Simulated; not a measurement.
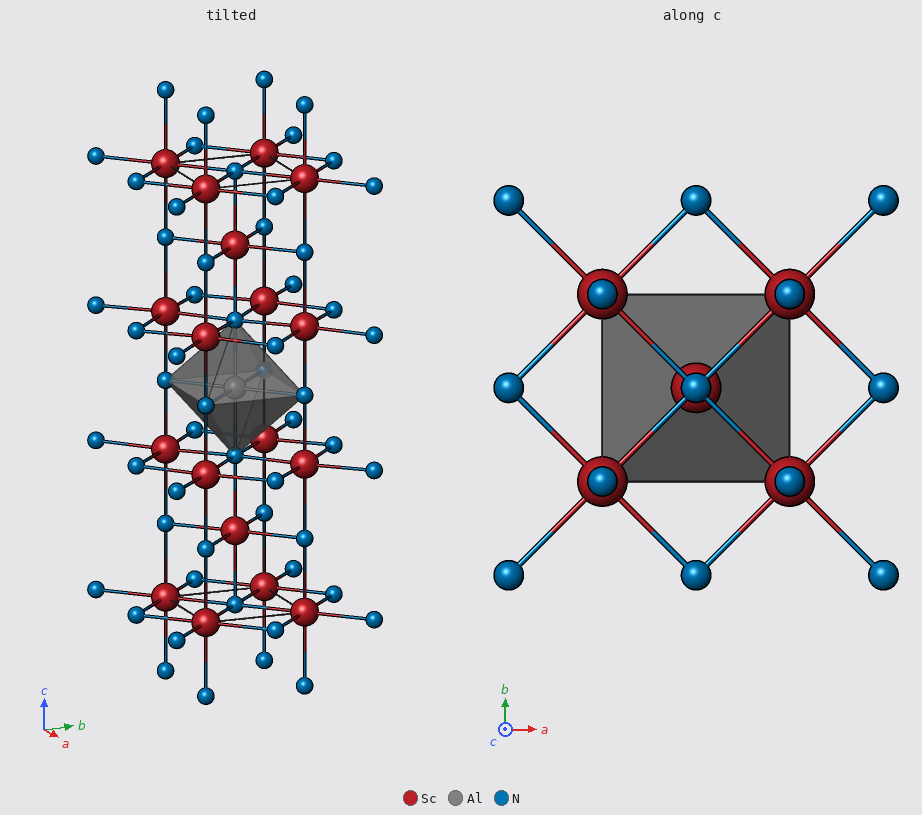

We look at a polyhedral model of the crystal slightly off an axis and along the c axis. The edges of the conventional unit cell are marked. Some neighbours outside the box are added.

Sc5AlN6, space group P4/mmm (No. 123), a = 3.160 Å, b = 3.160 Å, c = 13.294 Å, α = 90.00°, β = 90.00°, γ = 90.00°. Source of the structure: a structure type filled with these elements by a generator (whether the compound takes this form wasn't checked). Earlier steps of the study, as a rule a relaxation of our own, may have changed the cell and positions, so they can lie some per cent off the listed ones. The program was used for an electronic-structure calculation on it.

This one geometry was computed with an electronic-structure code (DFT, plane waves, PAW) at three levels of theory: PBEsol, PBE and r2SCAN.

Which level gives the highest pressure at this volume, and what does that say about its equilibrium volume?

Highest: PBE (0.0 GPa), which points to the largest equilibrium volume. Lowest, with the smallest volume: PBEsol (-5.9 GPa). Levels within 0.5 GPa of each other can't be told apart.

How does the band gap change with the level of theory?

PBEsol: a metal; PBE: a gap of 0.06 eV, direct; r2SCAN: a gap of 0.42 eV, direct.

Collect the results in a table.

| level | cutoff (eV) | k-mesh of the run's cell | gap (eV) | pressure (GPa) |
| --- | --- | --- | --- | --- |
| PBEsol | 420 | 12×12×4 | metal | -5.9 |
| PBE | 420 | 12×12×4 | 0.06 | 0.0 |
| r2SCAN | 500 | 12×12×4 | 0.42 | -2.4 |

Gaps are taken on the k-mesh, the band path or extra points of each run.

Wall time of the runs with 12 atoms in the input: PBE single point, 33 s; PBEsol single point, 37 s; r2SCAN single point, 66 s. They ran on 4 threads of Arm Neoverse V2. Launch command: `dft run input.yaml --threads 4 --pin off --max-ram 8192MiB --backend cpu --events-out ev --progress --plain --runs-dir out`. Each time covers all that its run computed. The hosts were shared, so the times are rough. The program was a development build.
